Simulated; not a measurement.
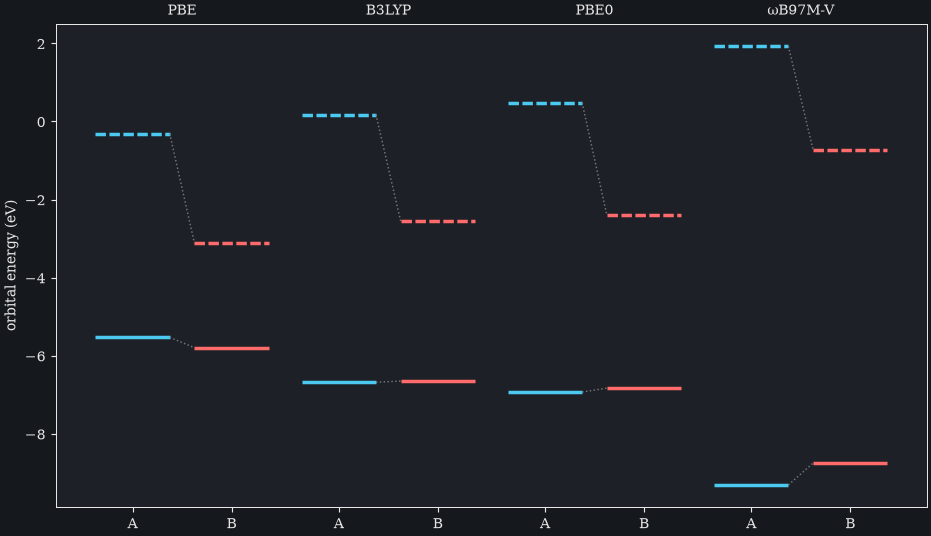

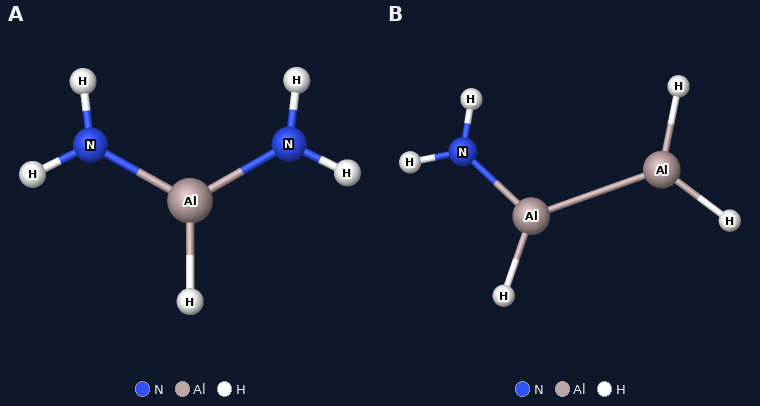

One change: A, AlN₂H₅ (SMILES [NH2][AlH][NH2]), becomes B, Al₂NH₅ (SMILES [NH2][AlH][AlH2]). NH₂ on Al is replaced by AlH₂. HOMO (solid) and LUMO (dashed) computed in def2-TZVPP at PBE0-D4/def2-TZVP geometries, both minima by their frequencies, gas phase. Empty levels above zero depend strongly on the basis.

What does the change do to HOMO and LUMO?

Answer. PBE: the HOMO falls by 0.26 eV, the LUMO falls by 2.80 eV, and the separation goes from 5.22 to 2.68 eV. B3LYP: the HOMO rises by 0.03 eV, the LUMO falls by 2.73 eV, and the separation goes from 6.85 to 4.09 eV. PBE0: the HOMO rises by 0.10 eV, the LUMO falls by 2.88 eV, and the separation goes from 7.41 to 4.42 eV. ωB97M-V: the HOMO rises by 0.56 eV, the LUMO falls by 2.66 eV, and the separation goes from 11.24 to 8.01 eV.

Do the functionals agree on the effect?

Answer. Not on every direction; the HOMO shift lies between −0.26 and 0.56 eV and the LUMO shift between −2.88 and −2.66 eV, while the separations themselves differ by up to 6.0 eV between functionals.
